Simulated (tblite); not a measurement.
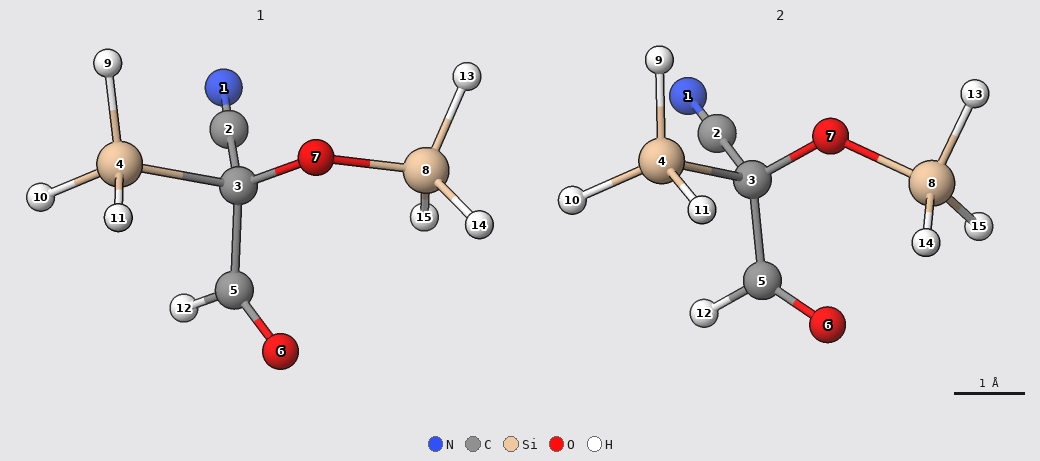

Two geometries of C3H7NO2Si2, drawn at one scale. One is the start of a relaxation, the other its converged end. The picture is a ball-and-stick view, seen face on.

Computed with GFN2-xTB geometry optimisation, gas phase (tblite 0.8.0). 

Which geometry has the lower energy?

Structure 2 is the relaxed one. The largest move after the best rigid fit is that of H14, 1.16 Å. By element the largest moves are H 1.16 Å, N 0.85 Å, O 0.75 Å, C 0.57 Å, Si 0.36 Å. Near-neighbour distances that change, for instance: O6–Si8 3.333 → 2.616 Å, C3–C5 1.551 → 1.471 Å, C3–O7 1.438 → 1.389 Å, C2–C3 1.476 → 1.433 Å. Bond angles that change, for instance: O7–Si8–H13 107.8° → 93.7°, Si4–C3–O7 109.8° → 101.0°, C3–O7–Si8 121.3° → 128.2°. Among other motions, groups turn about C3–O7 by about 60°, O7–Si8 by about 60°. The energy falls by 0.556 eV in 108 geometry steps.

Cost: the GFN2-xTB geometry optimisation behind this (15 atoms in its input) took 1.3 s of wall time on one thread of Arm Neoverse N1, with a peak memory of 0.18 GiB. The host was shared with other jobs.
